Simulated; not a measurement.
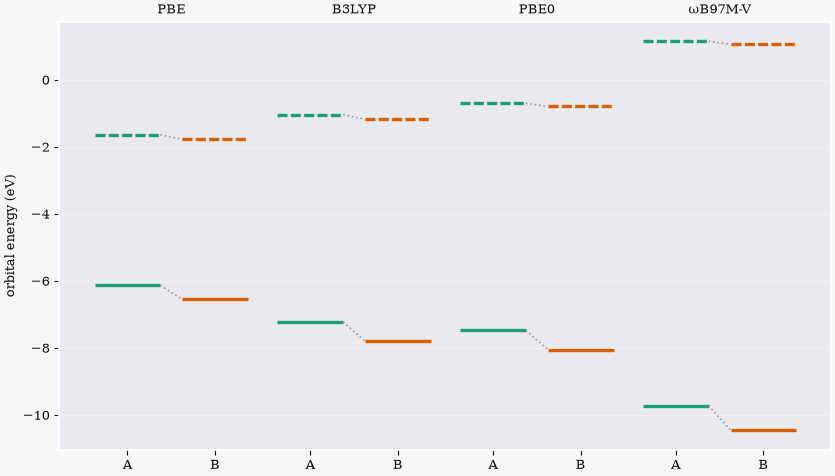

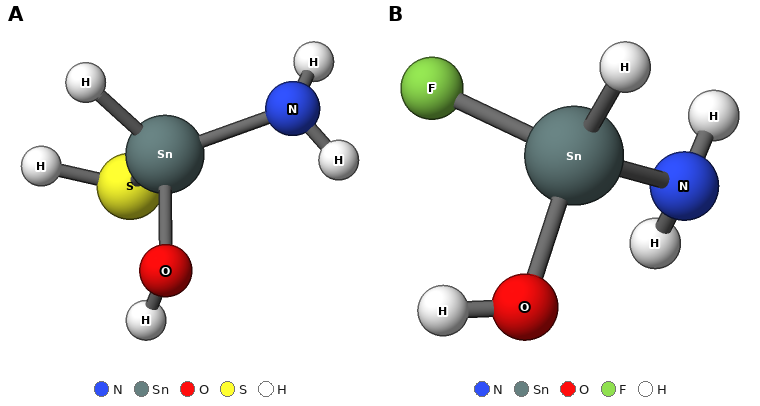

One change: A, SnNH₅SO (SMILES [NH2][Sn@H]([OH])[SH]), becomes B, SnNH₄OF (SMILES [NH2][Sn@H]([OH])[F]). SH on Sn is replaced by F. HOMO (solid) and LUMO (dashed) computed in def2-TZVPP at PBE0-D4/def2-TZVP geometries, both minima by their frequencies, gas phase. Empty levels above zero depend strongly on the basis.

**What does the change do to HOMO and LUMO?**

PBE: the HOMO falls by 0.42 eV, the LUMO falls by 0.13 eV, and the separation goes from 4.49 to 4.77 eV. B3LYP: the HOMO falls by 0.57 eV, the LUMO falls by 0.13 eV, and the separation goes from 6.19 to 6.62 eV. PBE0: the HOMO falls by 0.57 eV, the LUMO falls by 0.09 eV, and the separation goes from 6.78 to 7.25 eV. ωB97M-V: the HOMO falls by 0.73 eV, the LUMO falls by 0.09 eV, and the separation goes from 10.87 to 11.51 eV.

**Do the functionals agree on the effect?**

They agree on the direction for both levels; the HOMO shift lies between −0.73 and −0.42 eV and the LUMO shift between −0.13 and −0.09 eV, while the separations themselves differ by up to 6.7 eV between functionals.

Note: core potentials past krypton; spin-orbit coupling is left out, and with Sn it can shift these values.
